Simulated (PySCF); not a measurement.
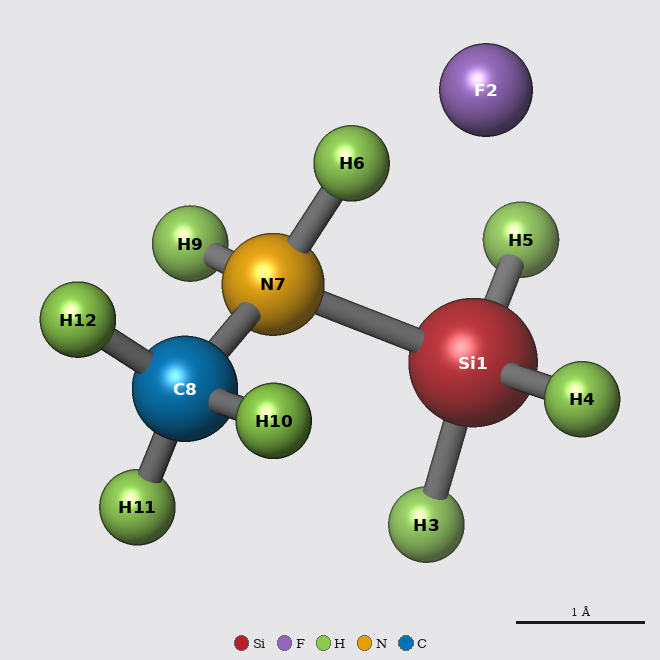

Simulated data, not a measurement (program: PySCF).

Numbered structure. Geometry: start.

How are the neighbours of atom 8 arranged?

C8 has 4 neighbours (N7 at 1.45, H10 at 1.09, H11 at 1.09, H12 at 1.09 Å); the arrangement is tetrahedral.

Describe the coordination of atom 1.

Si1 has 4 neighbours (H3 at 1.48, H4 at 1.45, H5 at 1.45, N7 at 1.82 Å); the arrangement is tetrahedral.

Run time: a run of the PBE0-D4/def2-SVP calculation behind this (12 atoms in its input) took 2.4 min on 4 threads of Arm Neoverse V1. The host was shared, so the time is rough.
